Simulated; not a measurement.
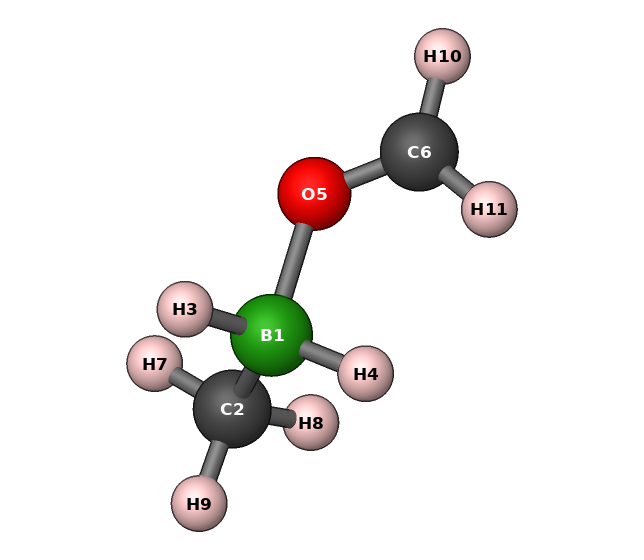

The questions are on Mulliken charges. The geometry was computed by an optimisation with PBE0-D4/def2-TZVP. Method: RKS PBE0-D4/def2-TZVP.

> Which atom carries the highest charge (most positive or least negative)?

H10 (0.15 e).

> And the lowest?

C2 (−0.43 e).

Give the Mulliken charges atom by atom.

| atom | value (e) |
| --- | --- |
| B1 | −0.14 |
| C2 | −0.43 |
| H3 | −0.03 |
| H4 | −0.07 |
| O5 | −0.05 |
| C6 | 0.10 |
| H7 | 0.11 |
| H8 | 0.10 |
| H9 | 0.12 |
| H10 | 0.15 |
| H11 | 0.14 |

Mulliken values depend strongly on the basis set and can even reverse the polarity of a bond.

Time and hardware: a run of the PBE0-D4/def2-TZVP calculation behind this (11 atoms in its input) needed 54 s on 4 threads of Arm Neoverse V1. The host was shared, so the time is rough. The program was a development build.
